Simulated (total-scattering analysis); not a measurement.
# Cu₃Au-type AlNi₃ from 100 to 2280 K: peaks of G(r) and thermal motion

500 atoms of Cu₃Au-type AlNi₃ were heated step by step at zero pressure. The method: classical molecular dynamics, EAM Ni-Al-H potential (Angelo, Moody and Baskes, Modell. Simul. Mater. Sci. Eng. 3, 289 (1995)). On the left stands the X-ray G(r) at four temperatures, each an average over 5.2 ps, on the right the mean square displacement along one direction.

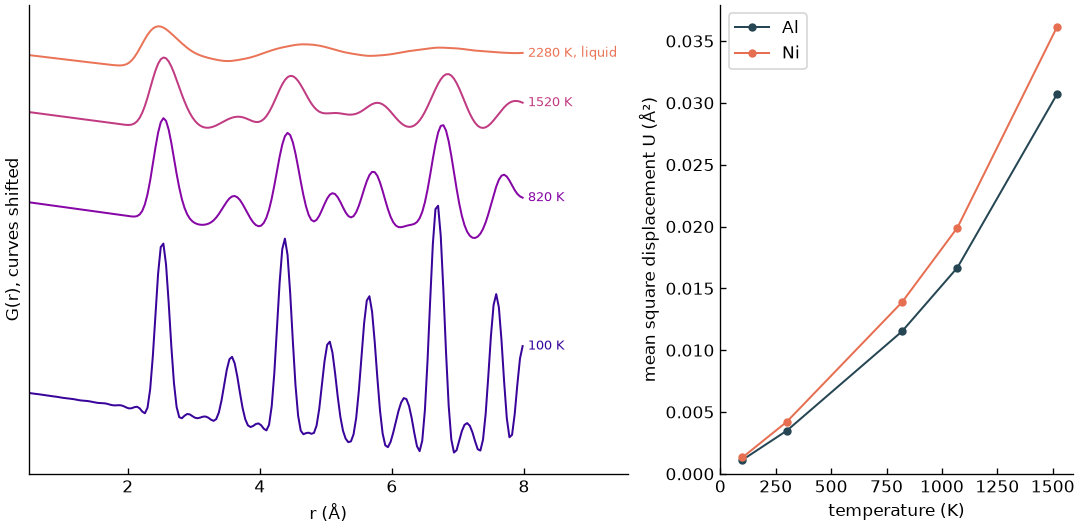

The peaks of G(r) are the distances between atoms; small ripples between them can come from the limited range of Q. Heating makes them wider and lower, since every atom swings further: U of Ni grows from 0.0042 Å² at 300 K to 0.036 Å² at 1520 K. Over that range T rises 5.1-fold and U between 8.6-fold (Ni) and 8.8-fold (Al), more than in proportion, since the vibrations aren't quite harmonic. The motion is classical, so U goes to zero with the temperature; real atoms keep their zero-point motion. The crystal still holds at 1520 K, and the run at 2280 K is liquid. A periodic crystal has no surface where melting could begin and overheats, so these runs only say that the potential's melting point lies below 2280 K.

Unless a measurement is named, the values are calculated.

Run time: 35 s on 1 thread of Intel Xeon 6975P-C (Granite Rapids), shared host (LAMMPS, dynamics of 58008 steps in all, AlNi3, 500 atoms).
